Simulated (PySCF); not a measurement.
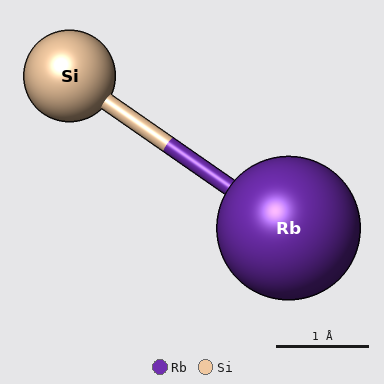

A diatomic species, drawn at its CCSD(T)/STO-3G (UHF) bond length. State: neutral, quartet. Singly occupied orbitals: π↑↑ σ↑. Program: PySCF 2.14.0; non-relativistic.

Give the equilibrium distance, the harmonic wavenumber and the dissociation energy to ground-configuration atoms with CCSD(T)/STO-3G (UHF); CCSD/STO-3G (UHF); HF/STO-3G (UHF); PBE0/STO-3G (UKS); revPBE/STO-3G (UKS).

The species is RbSi.

```tsv
level	r_e (Å)	ω_e (cm⁻¹)	D_e (eV)
CCSD(T)/STO-3G (UHF)	2.968	282	1.23
CCSD/STO-3G (UHF)	2.969	282	1.22
HF/STO-3G (UHF)	2.970	285	1.24
PBE0/STO-3G (UKS)	2.953	266	1.67
revPBE/STO-3G (UKS)	2.981	253	1.68
```
